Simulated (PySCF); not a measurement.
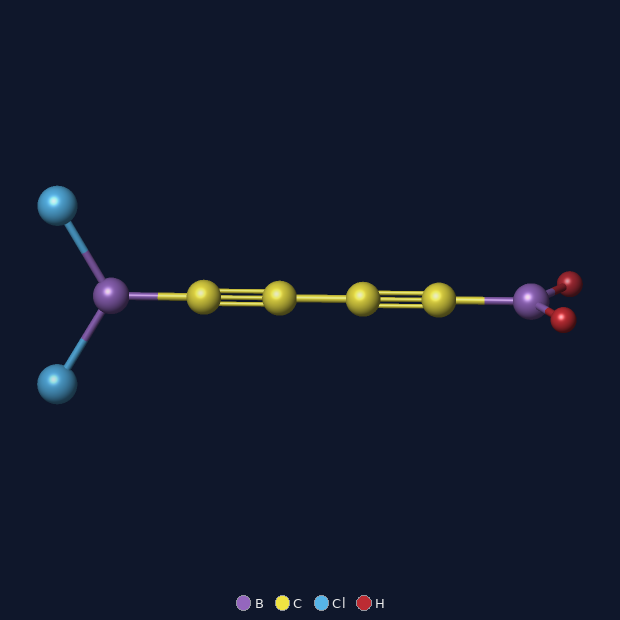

Rendered structure (ball-and-stick style).

The geometry was computed by an optimisation with GFN2-xTB. No frequency run is at hand to confirm it as a minimum.

Question: Which formula does it have?

Answer: C4H2B2Cl2, 10 atoms: 4 carbon, 2 hydrogen, 2 boron and 2 chlorine.

Question: What is its SMILES?

Answer: BC#CC#CB(Cl)Cl

Question: Give the symmetry (Schoenflies symbol).

Answer: C2v.

Question: How many bonds of each kind are drawn?

Answer: 3 C–C, 2 C–B, 2 B–Cl, 2 B–H.

The parts below concern this one geometry. Atoms keep their numbers from picture to picture.

## Dipole moment

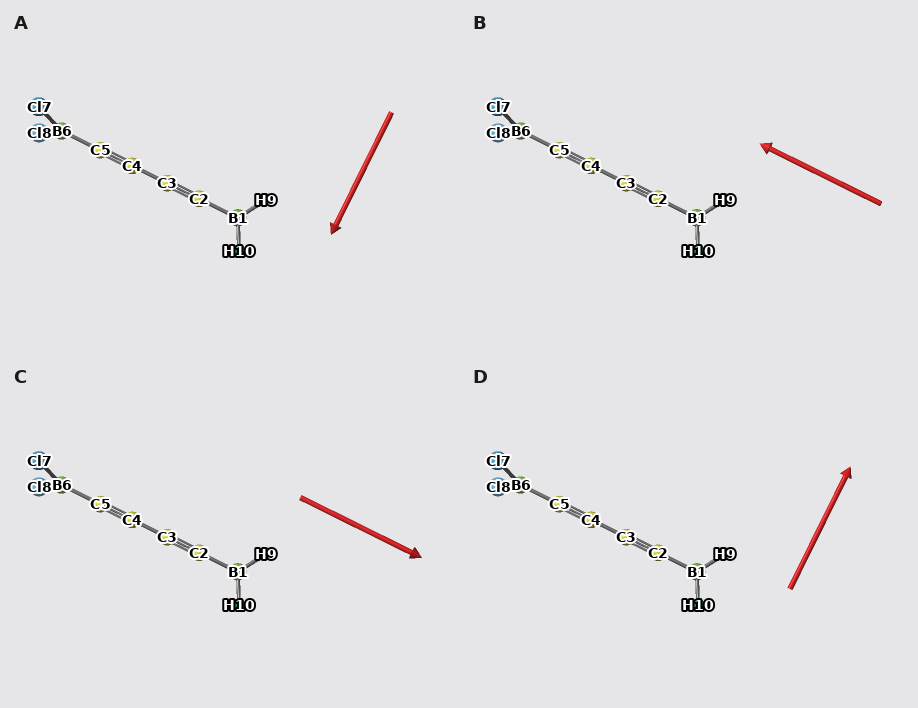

The same molecule four times, each with an arrow. No frequency run is at hand to confirm it as a minimum. Method: CAM-B3LYP/def2-SVPD, gas phase (PySCF 2.14.0).

Question: Which arrow points along the dipole moment, from the negative to the positive end?

Answer: C. The dipole moment is 1.09 D; it points from the side of Cl7, Cl8 to the side of H9, H10 (the outermost atoms at the two ends).

## Excitation

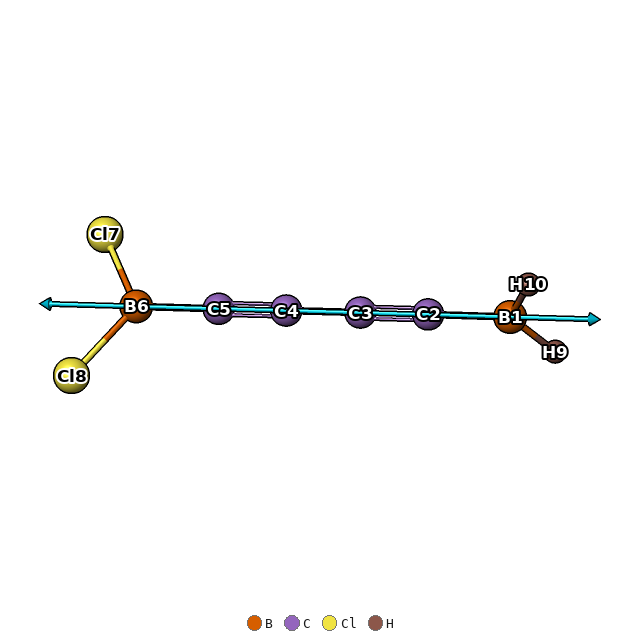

The double arrow shows the direction of the transition dipole to excited singlet state 4 (its length means nothing). No frequency run is at hand to confirm it as a minimum. Properties computed with TDDFT CAM-B3LYP/def2-SVPD, vertical, gas phase, core orbitals frozen in the response (PySCF 2.14.0).

Question: How is the transition polarised?

Answer: Nearly parallel to the C5–B6 bond.

Question: Where does the transition lie, and how strong is it?

Answer: 5.45 eV (227 nm), oscillator strength 1.63, of mixed character, with the largest part HOMO → LUMO+1 (weight 0.41); transition dipole 8.88 D.

## Polarisability

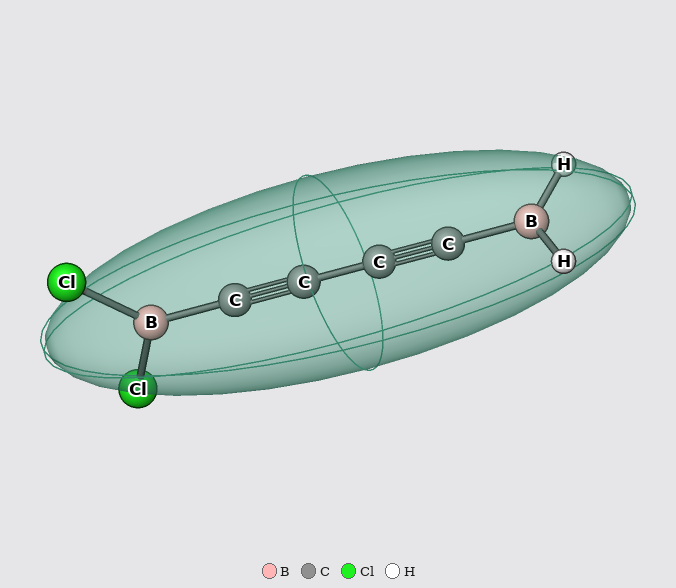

The ellipsoid shows the static dipole polarisability: its half-axes are proportional to the principal values. No frequency run is at hand to confirm it as a minimum. Level of theory: CAM-B3LYP/def2-SVPD (PySCF 2.14.0).

Question: How large and how anisotropic is the polarisability?

Answer: Principal values 64.9, 82.3, 227.4 bohr³; mean 124.9 bohr³ (18.51 Å³); anisotropy 154.5 bohr³, so the longest axis is 3.50 times the shortest.

The geometry is semi-empirical. Around B such bond lengths and angles can be off by a tenth of an ångström or more and by several degrees, and values that hang on the shape move with them.

Timing: the TDDFT CAM-B3LYP/def2-SVPD run behind this (10 atoms in its input) took 26 s of wall time on one thread (processor not recorded).
